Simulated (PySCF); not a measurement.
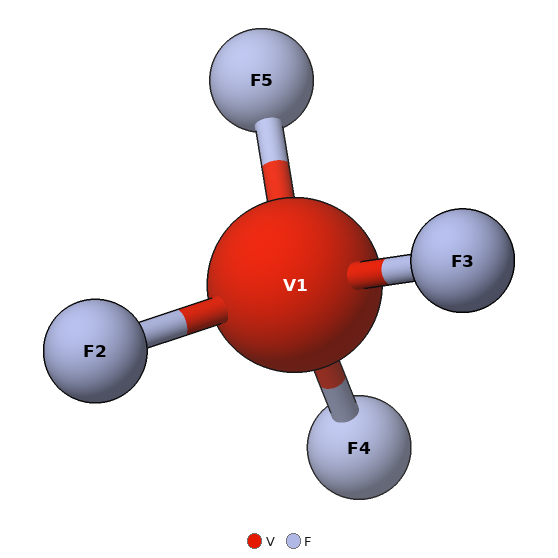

Charge +1, singlet. The computed structure is the end point of a PBE0/def2-TZVP optimisation.

Q: How are the neighbours of atom 1 arranged?

A: V1 has 4 neighbours (F2 at 1.64, F3 at 1.64, F4 at 1.64, F5 at 1.64 Å); the arrangement is tetrahedral.

The search tried a few shapes and spins; others may lie lower.

Run time: the calculation behind this (5 atoms in its input) took 52 s (wall time) on 8 threads (processor not recorded).
